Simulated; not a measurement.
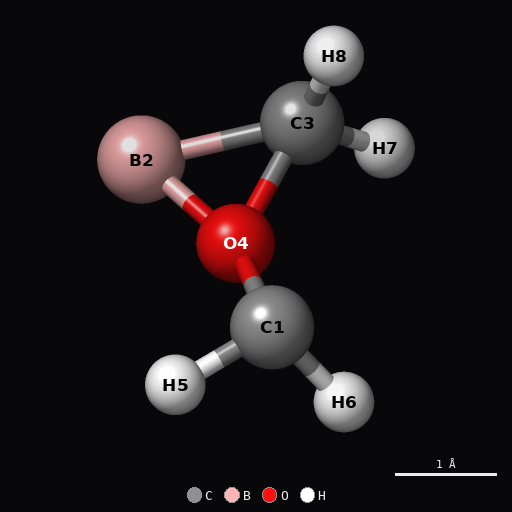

The atoms are numbered. Charge −1, singlet. The geometry was computed by an optimisation with PBE-D4/def2-SVPD. No frequency run is at hand to confirm it as a minimum.

Q: What is the geometry at C1?

A: C1 has 3 neighbours (O4 at 1.53, H5 at 1.12, H6 at 1.12 Å); the arrangement is trigonal pyramidal.

Q: Which bond is the longest?

A: B2–C3, 1.647 Å.

Q: What is the dihedral angle C3–B2–O4–C1?

A: 132° in size, that is anticlinal.

Run time: the run behind this (8 atoms in its input) took 24 s of wall time on 2 threads of Arm Neoverse V2. The host was shared, and the program was a development build.
